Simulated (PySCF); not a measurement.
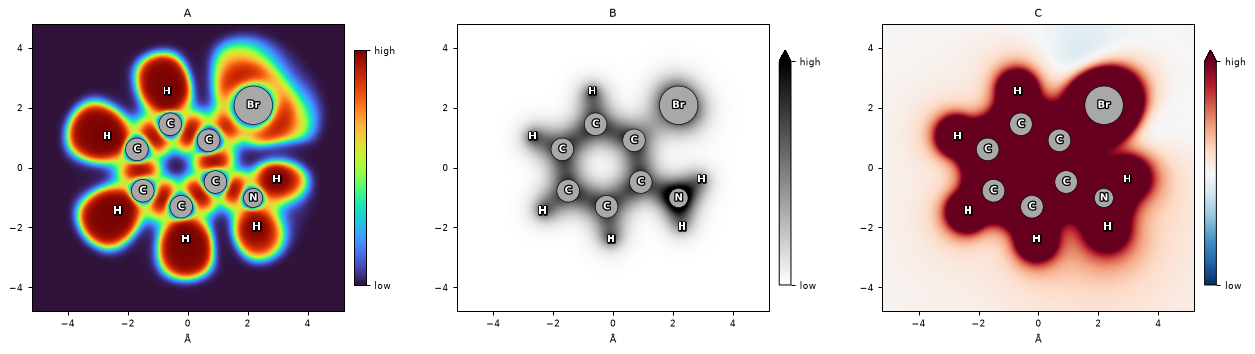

C6H6BrN (SMILES Nc1ccccc1Br): 3 fields on the plane of atoms C5, C4 and H12, with unlabelled colour scales. Grey discs cover the atomic cores.

Geometry: PBE0-D3(BJ)/def2-SVP.

All numbers below come from PySCF 2.14.0, CAM-B3LYP/def2-SVPD, SCF density, gas phase.

Question: The panels show electron density, electron localisation function and electrostatic potential in some order. Assign them.

Answer: Panel A: electron localisation function. Panel B: electron density. Panel C: electrostatic potential (strongly positive close to the atoms and fading to about zero outside). From the grid: C–N (1.37 Å): the density is about 2.3 e/Å³ at the midpoint; the ELF peaks at about 0.95 between the atoms; localised, covalent bonding. C–C (1.39 Å): ρ at the midpoint is about 2.1 e/Å³; the ELF peaks at about 0.95 between the atoms (localised, covalent bonding).

The TDDFT CAM-B3LYP/def2-SVPD run behind this (14 atoms in its input) took 2.5 min of wall time on one thread of AMD EPYC, with a peak memory of 1.1 GiB. The host was shared with other jobs.
